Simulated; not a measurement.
**BN (CsCl type): Wannier functions and tight-binding models**

Aim: build maximally localised Wannier functions for BN (CsCl type) from several sets of trial orbitals, and check spreads and centres, and how well the models interpolate the bands. Plan: PBE, anion s p, 8×8×8; PBE, anion s p, 6×6×6; PBE, anion s p, 10×10×10; PBE, anion p, 8×8×8; PBE, all s p, disentangled, 8×8×8; r2SCAN, anion s p, 8×8×8; r2SCAN, all s p, disentangled, 8×8×8; r2SCAN, anion p, 8×8×8 (level, trial orbitals, Wannier mesh).

Program: an electronic-structure code. Level of theory: plane waves, PAW. These are calculated values, not measurements.

2 further runs of the same task are left out: 2 that didn't finish. Runs told in other sessions of the task aren't counted.

## Step 1: The system as given

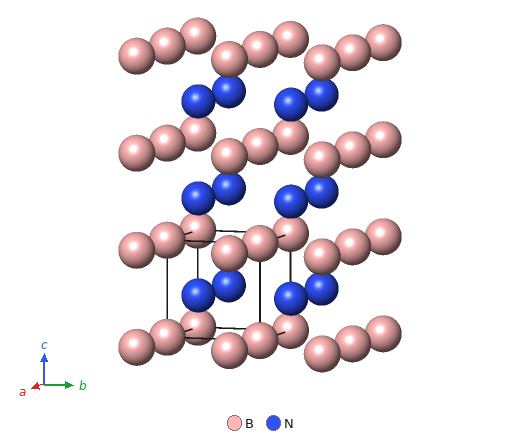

Start, viewed slightly off an axis; boron pink, nitrogen blue. 2×2×3 cells are drawn. Atoms on the faces are drawn again on the opposite ones.

Structure file:

```cif
data_structure
_symmetry_space_group_name_H-M 'P 1'
_symmetry_Int_Tables_number 1
_cell_length_a 2.3148
_cell_length_b 2.3148
_cell_length_c 2.3148
_cell_angle_alpha 90.000
_cell_angle_beta 90.000
_cell_angle_gamma 90.000
_cell_volume 12.40
loop_
_atom_site_label
_atom_site_type_symbol
_atom_site_fract_x
_atom_site_fract_y
_atom_site_fract_z
_atom_site_occupancy
B1 B 0.00000 0.00000 0.00000 1
N1 N 0.50000 0.50000 0.50000 1
```

The cell was relaxed beforehand with r2SCAN; those runs aren't shown.

## Step 2: PBE, anion s p, 8×8×8

input.yaml reads:

```yaml
crystal:
  lattice:
    - [2.3148041859, 0.0, 0.0]
    - [0.0, 2.3148041859, 0.0]
    - [0.0, 0.0, 2.3148041859]
  atoms:
    - { symbol: B, position: [0.0, 0.0, 0.0] }
    - { symbol: "N", position: [0.5, 0.5, 0.5] }
kpoints:
  mp_grid: { grid: [8, 8, 8] }
  band_path:
    path:
      - [[0.0, 0.0, 0.0], [-2.164491867513e-50, 0.5, 1.105650322943e-68], [0.5, 0.5, 2.773351854243e-35], [0.0, 0.0, 0.0], [0.5, 0.5, 0.5], [-2.164491867513e-50, 0.5, 1.105650322943e-68]]
      - [[0.5, 0.5, 0.5], [0.5, 0.5, 2.773351854243e-35]]
    npoints: 10
hamiltonian:
  xc: pbe
scf:
  occupations: { method: fermi_dirac, width: 0.02 }
  n_extra_bands: 6
output:
  forces: false
  stress: false
  eigenvalues: true
  wannier:
    kmesh: [8, 8, 8]
    projections: [{ species: "N", l: s, shell: 2 }, { species: "N", l: p, shell: 2 }]
    minimise: true
    write_hr: true
    conv_tol: 1.0e-08
    max_iter: 3000
  write_density: true
  write_potential: true
  elf: true
  volumetric_format: npy
```

Started as:

```console
dft run input.yaml --threads 4 --pin off --max-ram 3686MiB --backend cpu --events-out ev --progress --plain --runs-dir out
```

What it wrote (excerpt; [...] marks lines left out):

```text
Warning: RAYON_NUM_THREADS=4 ignored (pool sized by the plan → 4); use --threads N
scf.n_extra_bands = 6 over 4 filled bands (N_el = 8.0): the run solves 10 bands
[...]
Pseudopotentials: kind: paw
Pseudopotential: B, paw, valence charge 3, recommended cutoff 420 eV (normal), B.paw
Pseudopotential: N, paw, valence charge 5, recommended cutoff 420 eV (normal), N.paw
Functional definition: PBE
[...]
Crystal: 2 atoms, lattice volume = 12.403 Å³
Basis set: ecut = 420 eV, 251 PW (Γ)
Bands: 10, of which v1, the nominal top of the filled ones, is band 4 counted from 1 (3 counted from 0)
Symmetry: 48 space group operations
Space group: Pm-3m (ITA 221), of the structure as read, at distance tolerance 2.3e-5 Å
k-points: 35 of 512
[...]
SCF iter   1: F=—  HF=-534.856125 eV  |F-HF|=—  |Δ(HF+E_count)|=         —  Δρ=6.49e-3  dr2=5.25e-3  ethr=1.77e-3  ⟨swp⟩=4.9  Hψ=1983  notcnv=0
[...]
SCF iter   6: F=-534.854798 eV  HF=-534.854798 eV  |F-HF|=3.37e-10  |Δ(HF+E_count)|=   5.85e-9  Δρ=2.08e-6  dr2=4.76e-10  ethr=3.80e-10  ⟨swp⟩=3.4  Hψ=1264  notcnv=0
[...]
NSCF: frozen V_eff on 62 k-points
NSCF: frozen V_eff on 38 k-points
the Wannier pass solved 38 of the 512 points of its mesh, and has the states at the others by symmetry: states obtained by the crystal's operations at points that were solved too leave a residual of 1.86e-13 eV (read by the count's bands and the next), within 5.56e-6 eV
NSCF: frozen V_eff on 38 k-points
the Wannier pass solved 38 of the 512 points of its mesh, and has the states at the others by symmetry: states obtained by the crystal's operations at points that were solved too leave a residual of 3.08e-13 eV (read by the count's bands and the next), within 5.56e-6 eV
SCF converged after 6 iterations
Free energy (F): -534.854798 eV
[...]
E sigma→0 (E₀):  -534.854371 eV
Entropy (-TS):   -0.000855 eV (-0.428 meV/atom)
Fermi energy:    12.840509 eV
[...]
--- Band table (eV; the first three rows and the last of 35) ---
  k-point 0: bands = ["-8.4852", "10.6046", "10.6046", "10.6046", "14.2819", "23.7698", "23.7698", "23.7698", "24.8404", "24.8404"]
[...]
Wannier search: line search 1 of at most 3000: gauge-dependent spread (as the search counts it) 1.3502718 Å², largest recent change 1.5e-1 Å² and fall left 5.0e-4 Å² against conv_tol 1.0e-8 Å², 0 stops escaped
```

It took 0.52 s on 4 threads of Intel Xeon 6975P-C (Granite Rapids), shared host; peak memory 0.33 GiB.

wannier.win names the bands that the functions span: combinations of 1-5 (counted from 1; 4 are filled by count, though the bands overlap). Combinations are drawn from entangled bands, so such a model needn't follow any one band.

The head of wannier.spreads.toml:

```toml
omega_i_ang2 = 4.0092947569093695
omega_d_ang2 = 0.0019398980719555108
omega_od_ang2 = 0.8156294012215756
omega_total_ang2 = 4.826864056202901
least_projectability = 0.758551096010117
b_vectors_match_mmn = true
n_iter = 49
converged = true
rejected_fitted_steps = 0
```

The functions (centres in Å, on-site energies from the highest level of the last filled band):

| n | x | y | z | spread (Å²) | on-site (eV) | nearest atoms | distance (Å) |
| --- | --- | --- | --- | --- | --- | --- | --- |
| 1 | 1.228 | 1.087 | 0.780 | 1.218 | -8.688 | N2 | 0.39 |
| 2 | 1.393 | 0.922 | 1.393 | 1.172 | -9.122 | N2 | 0.41 |
| 3 | 0.780 | 1.087 | 1.228 | 1.218 | -8.688 | N2 | 0.39 |
| 4 | 1.228 | 1.535 | 1.228 | 1.218 | -8.688 | N2 | 0.39 |

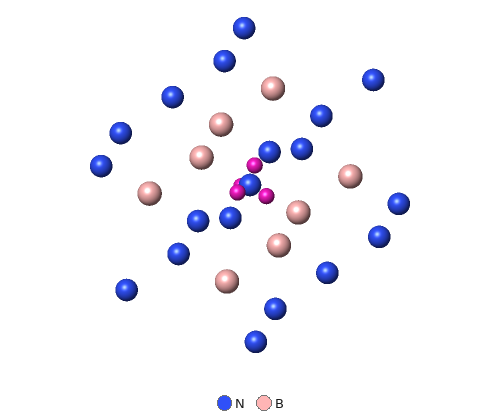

The centres of one cell as small magenta balls, with the atoms within 3.1 Å of them; no cell is drawn.

The largest hoppings ⟨m, 0|H|n, R⟩, one of each Hermitian pair (signs follow the phases of the functions):

| m | n | R | distance (Å) | t (eV) |
| --- | --- | --- | --- | --- |
| 2 | 4 | 0 0 0 | 0.66 | -2.649 |
| 2 | 3 | 0 0 0 | 0.66 | 2.649 |
| 1 | 2 | 0 0 0 | 0.66 | -2.649 |
| 3 | 4 | 0 0 0 | 0.63 | 2.449 |
| 1 | 4 | 0 0 0 | 0.63 | -2.449 |
| 1 | 3 | 0 0 0 | 0.63 | 2.449 |
| 4 | 2 | 0 1 0 | 1.72 | -2.149 |
| 2 | 3 | 1 0 0 | 1.72 | 2.149 |

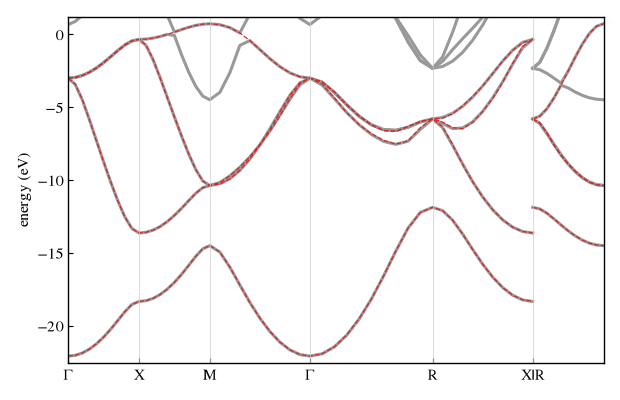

Computed bands near the Fermi level, where this level leaves no gap (grey) and the bands interpolated from the model (red, dashed), from the highest level of the last filled band. Only the window of the computed bands is shown.

Along the path each interpolated band stays within 0.03, 0.12, 0.09, 0.08 eV of the nearest computed level, from the lowest band up.

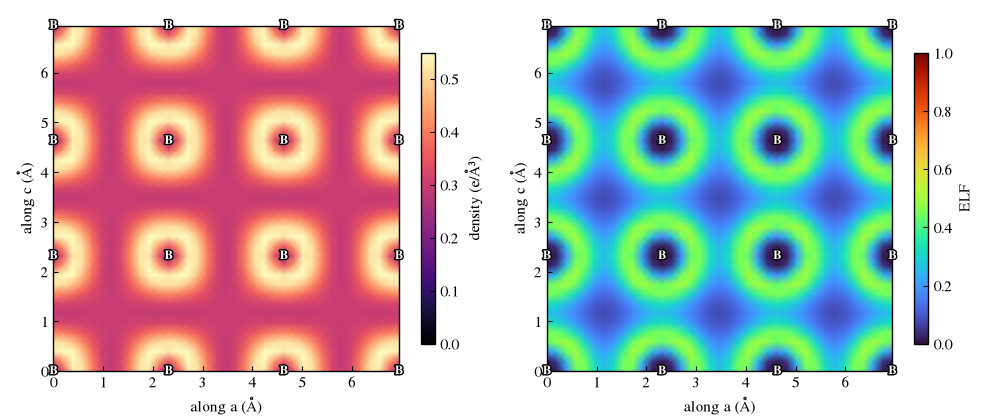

Density (left) and ELF (right) in a lattice plane of the grid's cell (edges 2.31 and 2.31 Å, at 0.000 of the third edge), which holds B. Only atoms in the plane are labelled. Both are smooth fields of the valence electrons: close to the nuclei they are not physical.

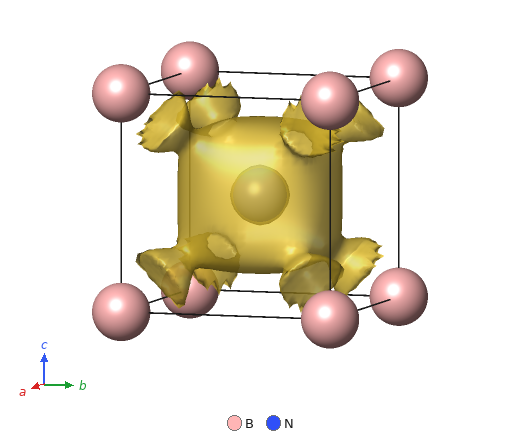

Surface of ELF = 0.51, drawn in one cell.

Maxima of ELF outside the ion cores: 0.81 on the N–B line, 0.7 Å from N; 0.57 on the B–N line, 0.7 Å from B.

## Step 3: PBE, anion s p, 6×6×6

Edit input.yaml of step 2 so:

```diff
@@ -25,3 +25,3 @@
   wannier:
-    kmesh: [8, 8, 8]
+    kmesh: [6, 6, 6]
     projections: [{ species: "N", l: s, shell: 2 }, { species: "N", l: p, shell: 2 }]
@@ -31,5 +31 @@
     max_iter: 3000
-  write_density: true
-  write_potential: true
-  elf: true
-  volumetric_format: npy
```

Started as:

```console
dft run input.yaml --threads 4 --pin off --max-ram 3686MiB --backend cpu --events-out ev --progress --plain --runs-dir out
```

What it wrote (excerpt; [...] marks lines left out):

```text
Warning: RAYON_NUM_THREADS=4 ignored (pool sized by the plan → 4); use --threads N
scf.n_extra_bands = 6 over 4 filled bands (N_el = 8.0): the run solves 10 bands
[...]
[... 4 set-up lines as earlier in the session ...]
[...]
Crystal: 2 atoms, lattice volume = 12.403 Å³
Basis set: ecut = 420 eV, 251 PW (Γ)
Bands: 10, of which v1, the nominal top of the filled ones, is band 4 counted from 1 (3 counted from 0)
[... 2 set-up lines as earlier in the session ...]
k-points: 35 of 512
[...]
SCF iter   1: F=—  HF=-534.856125 eV  |F-HF|=—  |Δ(HF+E_count)|=         —  Δρ=6.49e-3  dr2=5.25e-3  ethr=1.77e-3  ⟨swp⟩=4.9  Hψ=1983  notcnv=0
[...]
NSCF: frozen V_eff on 23 k-points
the Wannier pass solved 23 of the 216 points of its mesh, and has the states at the others by symmetry: states obtained by the crystal's operations at points that were solved too leave a residual of 1.67e-13 eV (read by the count's bands and the next), within 4.76e-6 eV
SCF converged after 6 iterations
Free energy (F): -534.854798 eV
[...]
E sigma→0 (E₀):  -534.854371 eV
Entropy (-TS):   -0.000855 eV (-0.428 meV/atom)
Fermi energy:    12.840509 eV
[...]
--- Band table (eV; the first three rows and the last of 35) ---
  k-point 0: bands = ["-8.4852", "10.6046", "10.6046", "10.6046", "14.2819", "23.7698", "23.7698", "23.7698", "24.8404", "24.8404"]
[...]
Wannier search: line search 1 of at most 3000: gauge-dependent spread (as the search counts it) 1.3021934 Å², largest recent change 1.1e-1 Å² and fall left 3.1e-4 Å² against conv_tol 1.0e-8 Å², 0 stops escaped
```

It took 0.37 s on 4 threads of Intel Xeon 6975P-C (Granite Rapids), shared host; peak memory 0.32 GiB.

wannier.win names the bands that the functions span: combinations of 1-5 (counted from 1; 4 are filled by count, though the bands overlap). Combinations are drawn from entangled bands, so such a model needn't follow any one band.

The head of wannier.spreads.toml:

```toml
omega_i_ang2 = 3.434362309827371
omega_d_ang2 = 0.0019052345932418992
omega_od_ang2 = 0.7868464624805456
omega_total_ang2 = 4.223114006901159
least_projectability = 0.793152814327388
b_vectors_match_mmn = true
n_iter = 44
converged = true
rejected_fitted_steps = 0
```

The functions (centres in Å, on-site energies from the highest level of the last filled band):

| n | x | y | z | spread (Å²) | on-site (eV) | nearest atoms | distance (Å) |
| --- | --- | --- | --- | --- | --- | --- | --- |
| 1 | 0.919 | 0.919 | 0.919 | 1.026 | -9.173 | N2 | 0.41 |
| 2 | 1.087 | 1.087 | 1.538 | 1.066 | -8.668 | N2 | 0.39 |
| 3 | 1.538 | 1.087 | 1.087 | 1.066 | -8.669 | N2 | 0.39 |
| 4 | 1.088 | 1.538 | 1.087 | 1.066 | -8.668 | N2 | 0.39 |

Along the path each interpolated band stays within 0.04, 0.21, 0.19, 0.12 eV of the nearest computed level, from the lowest band up.

## Step 4: PBE, anion s p, 10×10×10

Edit input.yaml of step 3 so:

```diff
@@ -25,3 +25,3 @@
   wannier:
-    kmesh: [6, 6, 6]
+    kmesh: [10, 10, 10]
     projections: [{ species: "N", l: s, shell: 2 }, { species: "N", l: p, shell: 2 }]
@@ -31 +31,5 @@
     max_iter: 3000
+  write_density: true
+  write_potential: true
+  elf: true
+  volumetric_format: npy
```

Started as:

```console
dft run input.yaml --threads 4 --pin off --max-ram 3686MiB --backend cpu --events-out ev --progress --plain --runs-dir out
```

What it wrote (excerpt; [...] marks lines left out):

```text
Warning: RAYON_NUM_THREADS=4 ignored (pool sized by the plan → 4); use --threads N
scf.n_extra_bands = 6 over 4 filled bands (N_el = 8.0): the run solves 10 bands
[...]
[... 4 set-up lines as earlier in the session ...]
[...]
Crystal: 2 atoms, lattice volume = 12.403 Å³
Basis set: ecut = 420 eV, 251 PW (Γ)
Bands: 10, of which v1, the nominal top of the filled ones, is band 4 counted from 1 (3 counted from 0)
[... 2 set-up lines as earlier in the session ...]
k-points: 35 of 512
[...]
SCF iter   1: F=—  HF=-534.856125 eV  |F-HF|=—  |Δ(HF+E_count)|=         —  Δρ=6.49e-3  dr2=5.25e-3  ethr=1.77e-3  ⟨swp⟩=4.9  Hψ=1983  notcnv=0
[...]
NSCF: frozen V_eff on 59 k-points
the Wannier pass solved 59 of the 1000 points of its mesh, and has the states at the others by symmetry: states obtained by the crystal's operations at points that were solved too leave a residual of 2.59e-13 eV (read by the count's bands and the next), within 4.76e-6 eV
SCF converged after 6 iterations
Free energy (F): -534.854798 eV
[...]
E sigma→0 (E₀):  -534.854371 eV
Entropy (-TS):   -0.000855 eV (-0.428 meV/atom)
Fermi energy:    12.840509 eV
[...]
--- Band table (eV; the first three rows and the last of 35) ---
  k-point 0: bands = ["-8.4852", "10.6046", "10.6046", "10.6046", "14.2819", "23.7698", "23.7698", "23.7698", "24.8404", "24.8404"]
[...]
Wannier search: line search 1 of at most 3000: gauge-dependent spread (as the search counts it) 1.3656601 Å², largest recent change 1.7e-1 Å² and fall left 4.7e-4 Å² against conv_tol 1.0e-8 Å², 0 stops escaped
```

Run time: 0.87 s. Hardware: 4 threads of Intel Xeon 6975P-C (Granite Rapids), shared host; peak memory 0.36 GiB.

wannier.win names the bands that the functions span: combinations of 1-5 (counted from 1; 4 are filled by count, though the bands overlap). Combinations are drawn from entangled bands, so such a model needn't follow any one band.

The head of wannier.spreads.toml:

```toml
omega_i_ang2 = 4.080153572173231
omega_d_ang2 = 0.0018887722020974424
omega_od_ang2 = 0.8085616960651996
omega_total_ang2 = 4.890604040440528
least_projectability = 0.7643980491500011
b_vectors_match_mmn = true
n_iter = 47
converged = true
rejected_fitted_steps = 3
```

The functions (centres in Å, on-site energies from the highest level of the last filled band):

| n | x | y | z | spread (Å²) | on-site (eV) | nearest atoms | distance (Å) |
| --- | --- | --- | --- | --- | --- | --- | --- |
| 1 | 1.390 | 0.925 | 0.925 | 1.196 | -9.041 | N2 | 0.40 |
| 2 | 1.229 | 1.085 | 1.534 | 1.231 | -8.720 | N2 | 0.39 |
| 3 | 0.780 | 1.085 | 1.085 | 1.231 | -8.720 | N2 | 0.39 |
| 4 | 1.229 | 1.534 | 1.085 | 1.231 | -8.720 | N2 | 0.39 |

Along the path each interpolated band stays within 0.02, 0.07, 0.04, 0.03 eV of the nearest computed level, from the lowest band up.

## Step 5: PBE, anion p, 8×8×8

Edit input.yaml of step 4 so:

```diff
@@ -25,4 +25,4 @@
   wannier:
-    kmesh: [10, 10, 10]
-    projections: [{ species: "N", l: s, shell: 2 }, { species: "N", l: p, shell: 2 }]
+    kmesh: [8, 8, 8]
+    projections: [{ species: "N", l: p, shell: 2 }]
     minimise: true
@@ -31,5 +31 @@
     max_iter: 3000
-  write_density: true
-  write_potential: true
-  elf: true
-  volumetric_format: npy
```

Started as:

```console
dft run input.yaml --threads 4 --pin off --max-ram 3686MiB --backend cpu --events-out ev --progress --plain --runs-dir out
```

What it wrote (excerpt; [...] marks lines left out):

```text
Warning: RAYON_NUM_THREADS=4 ignored (pool sized by the plan → 4); use --threads N
scf.n_extra_bands = 6 over 4 filled bands (N_el = 8.0): the run solves 10 bands
[...]
[... 4 set-up lines as earlier in the session ...]
[...]
Crystal: 2 atoms, lattice volume = 12.403 Å³
Basis set: ecut = 420 eV, 251 PW (Γ)
Bands: 10, of which v1, the nominal top of the filled ones, is band 4 counted from 1 (3 counted from 0)
[... 2 set-up lines as earlier in the session ...]
k-points: 35 of 512
[...]
SCF iter   1: F=—  HF=-534.856125 eV  |F-HF|=—  |Δ(HF+E_count)|=         —  Δρ=6.49e-3  dr2=5.25e-3  ethr=1.77e-3  ⟨swp⟩=4.9  Hψ=1983  notcnv=0
[...]
NSCF: frozen V_eff on 38 k-points
the Wannier pass solved 38 of the 512 points of its mesh, and has the states at the others by symmetry: states obtained by the crystal's operations at points that were solved too leave a residual of 1.97e-13 eV (read by the count's bands and the next), within 5.56e-6 eV
SCF converged after 6 iterations
Free energy (F): -534.854798 eV
[...]
E sigma→0 (E₀):  -534.854371 eV
Entropy (-TS):   -0.000855 eV (-0.428 meV/atom)
Fermi energy:    12.840509 eV
[...]
--- Band table (eV; the first three rows and the last of 35) ---
  k-point 0: bands = ["-8.4852", "10.6046", "10.6046", "10.6046", "14.2819", "23.7698", "23.7698", "23.7698", "24.8404", "24.8404"]
[...]
Wannier search: line search 1 of at most 3000: gauge-dependent spread (as the search counts it) 0.2284676 Å², largest recent change 1.3e-2 Å² and fall left 1.8e-5 Å² against conv_tol 1.0e-8 Å², 0 stops escaped
```

Wall time 0.36 s (4 threads of Intel Xeon 6975P-C (Granite Rapids), shared host); peak memory 0.32 GiB.

wannier.win, as written (k points left out):

```
! dft wannier90 interface
! projections by site (counted from 0) and shell: 1 2P
! states of the run's bands (counted from 1): combinations of 1-5
! their least projectability: 0.7137
num_bands = 3
num_wann  = 3
num_iter  = 2000
conv_tol = 1e-8
conv_window = 5
guiding_centres = true
write_hr = true

begin unit_cell_cart
Ang
  2.3148041859  0.0  0.0
  0.0  2.3148041859  0.0
  0.0  0.0  2.3148041859
end unit_cell_cart

begin atoms_frac
B  0.0  0.0  0.0
N  0.5  0.5  0.5
end atoms_frac

mp_grid = 8 8 8
```

wannier.win names the bands that the functions span: combinations of 1-5 (counted from 1; 4 are filled by count, though the bands overlap). Combinations are drawn from entangled bands, so such a model needn't follow any one band.

The head of wannier.spreads.toml:

```toml
omega_i_ang2 = 5.029339291331095
omega_d_ang2 = 0.000000000000000000000000005840476593949202
omega_od_ang2 = 0.2284493918839932
omega_total_ang2 = 5.257788683215088
least_projectability = 0.7137285132588096
b_vectors_match_mmn = true
n_iter = 8
converged = true
rejected_fitted_steps = 0
```

The functions (centres in Å, on-site energies from the highest level of the last filled band):

| n | x | y | z | spread (Å²) | on-site (eV) | nearest atoms | distance (Å) |
| --- | --- | --- | --- | --- | --- | --- | --- |
| 1 | 1.157 | 1.157 | 1.157 | 1.753 | -6.456 | N2 | 0.00 |
| 2 | 1.157 | 1.157 | 1.157 | 1.753 | -6.456 | N2 | 0.00 |
| 3 | 1.157 | 1.157 | 1.157 | 1.753 | -6.456 | N2 | 0.00 |

The largest hoppings ⟨m, 0|H|n, R⟩, one of each Hermitian pair (signs follow the phases of the functions):

| m | n | R | distance (Å) | t (eV) |
| --- | --- | --- | --- | --- |
| 2 | 2 | 1 0 0 | 2.31 | 2.301 |
| 3 | 3 | 0 1 0 | 2.31 | 2.301 |
| 1 | 1 | 0 0 1 | 2.31 | 2.301 |
| 1 | 1 | 0 1 0 | 2.31 | -0.865 |
| 3 | 3 | 1 0 0 | 2.31 | -0.865 |
| 3 | 3 | 0 0 1 | 2.31 | -0.865 |
| 1 | 1 | 1 0 0 | 2.31 | -0.865 |
| 2 | 2 | 0 0 1 | 2.31 | -0.865 |
| 2 | 2 | 0 1 0 | 2.31 | -0.865 |
| 1 | 2 | 1 0 -1 | 3.27 | -0.397 |
| 2 | 1 | 1 0 -1 | 3.27 | -0.397 |
| 1 | 3 | 0 1 -1 | 3.27 | -0.397 |
| 3 | 1 | 0 1 -1 | 3.27 | -0.397 |
| 2 | 3 | 1 -1 0 | 3.27 | -0.397 |

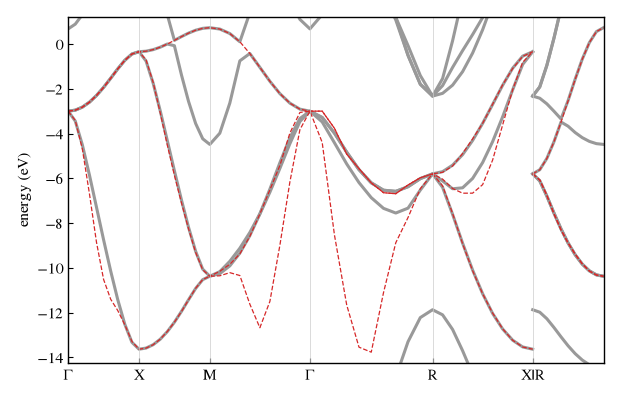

Computed bands near the Fermi level, where this level leaves no gap (grey) and the bands interpolated from the model (red, dashed), from the highest level of the last filled band. Only the window of the computed bands is shown.

Along the path each interpolated band stays within 6.30, 0.99, 0.28 eV of the nearest computed level, from the lowest band up.

Misses of an eV or more mean that the model does not follow those bands.

(Continued in part 2 of 2.)
